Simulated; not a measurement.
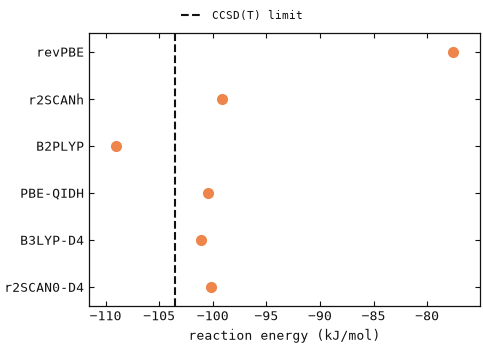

Electronic reaction energy of Si₂H₅SF (F[SiH2][SiH2]S) + CH₄O (CO) → CH₆OSSi (CO[SiH2]S) + SiH₃F (F[SiH3]) (SMILES in brackets) at several levels (functionals in def2-TZVPP unless a basis is named), isolated molecules at PBE0-D4 triple-zeta geometries, minima by their frequencies, no zero-point or thermal terms. The line is frozen-core CCSD(T) at the basis limit (MP2 extrapolated from triple and quadruple zeta, plus CCSD(T) less MP2 in a smaller set). B2PLYP and PBE-QIDH hold a correlation term that converges slowly with the basis, so part of the distance to the limit is basis error. No dispersion term is added to revPBE, r2SCANh, B2PLYP and PBE-QIDH.

**Which level comes closest to the line (CCSD(T) limit), and which misses most?**

Closest B3LYP-D4 (−101.1 kJ/mol), against −103.5 kJ/mol; farthest revPBE (−77.6 kJ/mol).

**Give the values.**

```tsv
level	kJ/mol	less CCSD(T) limit
revPBE	−77.6	25.9
r2SCANh	−99.1	4.4
B2PLYP	−109.0	−5.5
PBE-QIDH	−100.5	3.0
B3LYP-D4	−101.1	2.4
r2SCAN0-D4	−100.2	3.3
CCSD(T) limit	−103.5	0.0
```

Known limits of this run: one conformer of each flexible molecule.
